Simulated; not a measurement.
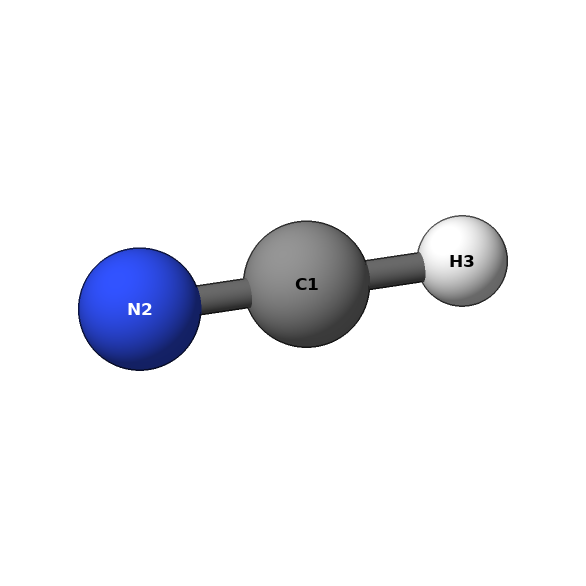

The questions are on Mulliken charges. Computed geometry: PBE0-D4/def2-TZVP optimisation. No frequency run is at hand to confirm it as a minimum. Method: RKS PBE0-D4/def2-TZVP.

List the Mulliken charges.

```
atom  value (e)
  C1      −0.19
  N2      −0.02
  H3       0.20
```

Mulliken values depend strongly on the basis set and can even reverse the polarity of a bond.

Timing: the PBE0-D4/def2-TZVP relaxation behind this (3 atoms in its input) took 2.4 s on 2 threads (processor not recorded). The program was a development build.
